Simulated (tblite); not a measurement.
# CH$_{2}$NOSn: energy and gradient calculation

CH$_{2}$NOSn, multiplicity 2, computed with GFN1-xTB, R-SCC (tblite 0.8.0).

A bond length was changed on purpose from its optimised value.

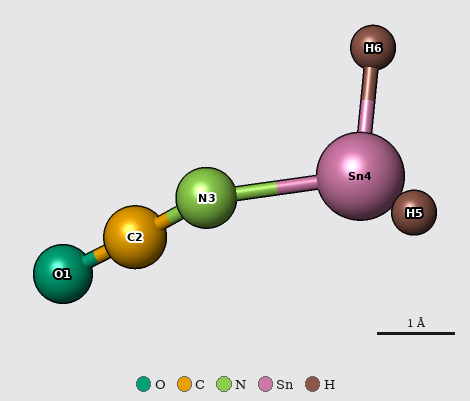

Figure 1. The structure as given in the input (ball-and-stick view, seen at a tilt; atoms are numbered from 1 in the order of the input). Sticks mark near contacts. Bond lengths as drawn: C–N 1.20 Å, C–O 1.17 Å, H–Sn 1.72 Å and N–Sn 2.03 Å.

Input (run.py):
```python
"""GFN1-xTB energy and gradient with ASE"""
import json
import numpy as np
from ase.io import read
from tblite.ase import TBLite
from ase.units import Debye

mol = read("input.xyz")
start = mol.get_positions()

mol.calc = TBLite(method="GFN1-xTB", multiplicity=2, accuracy=0.1)
print(f"E: {mol.get_potential_energy():.6f} eV")
print(f"Dipole: {np.linalg.norm(mol.get_dipole_moment()) / Debye:.4f} D")
print("Charges:", np.round(mol.get_charges(), 4))
print("Forces (eV/angstrom):")
for a, F in zip(mol, mol.get_forces()):
    print(f"{a.symbol:<2} {F[0]:11.6f} {F[1]:11.6f} {F[2]:11.6f}")
json.dump(dict(energy=mol.get_potential_energy(), forces=mol.get_forces().tolist(), dipole=mol.get_dipole_moment().tolist(), charges=mol.get_charges().tolist(),
               symbols=mol.get_chemical_symbols(), start=start.tolist(), final=mol.positions.tolist()), open("results.json", "w"))
```

File input.xyz:
```
6

O      1.392116    -2.361628     1.652683
C      0.891216    -1.433128     1.149983
N      0.430416    -0.449128     0.640983
Sn    -1.246684     0.294572    -0.224317
H     -0.474600     1.299100    -2.067100
H     -1.841284     1.427172     0.927883
```

Hardware: 1 thread of Intel Xeon @ 2.70GHz, 189 GiB of memory available, shared host.

Launch command:
```bash
python run.py
```

What the program printed:
```
------------------------------------------------------------
  cycle        total energy    energy error   density error
------------------------------------------------------------
      1     -13.20318770691  -1.3328818E+01   6.7348875E-01
      2     -13.49133190309  -2.8814420E-01   2.9670018E-01
      3     -13.50022539585  -8.8934928E-03   1.5904512E-01
      4     -13.50089133245  -6.6593660E-04   5.8082621E-02
      5     -13.50380295397  -2.9116215E-03   5.4465080E-03
      6     -13.50383448080  -3.1526830E-05   6.6639654E-04
      7     -13.50383504721  -5.6640958E-07   2.2186266E-04
      8     -13.50383506399  -1.6785313E-08   7.6345676E-05
      9     -13.50383506493  -9.3301367E-10   1.8208909E-05
     10     -13.50383506540  -4.7272408E-10   4.8281404E-06
     11     -13.50383506543  -2.7636560E-11   7.9139527E-07
------------------------------------------------------------

 total:                                   0.004 sec
E: -367.458069 eV
Dipole: 4.2711 D
Charges: [-0.4314  0.5498 -0.3915  0.3074 -0.042   0.0078]
Forces (eV/angstrom):
O    -0.206938    0.391879   -0.211239
C    -0.152730    0.500515   -0.257751
N     1.085647   -0.974890    0.998555
Sn   -0.155406    0.256527   -3.027907
H    -0.625092   -0.828764    1.811038
H     0.054520    0.654735    0.687303
```

Summary:

```json
{"quantity": "outcome", "value": "converged"}
{"quantity": "total energy", "value": "−13.503835 hartree"}
{"quantity": "largest force", "value": "3.043 eV/Å"}
{"quantity": "dipole moment", "value": "4.27 D"}
{"quantity": "wall time", "value": "0.93 s"}
{"quantity": "peak memory", "value": "0.091 GiB"}
```

The record of the run, not the program, notes: no spin polarisation.
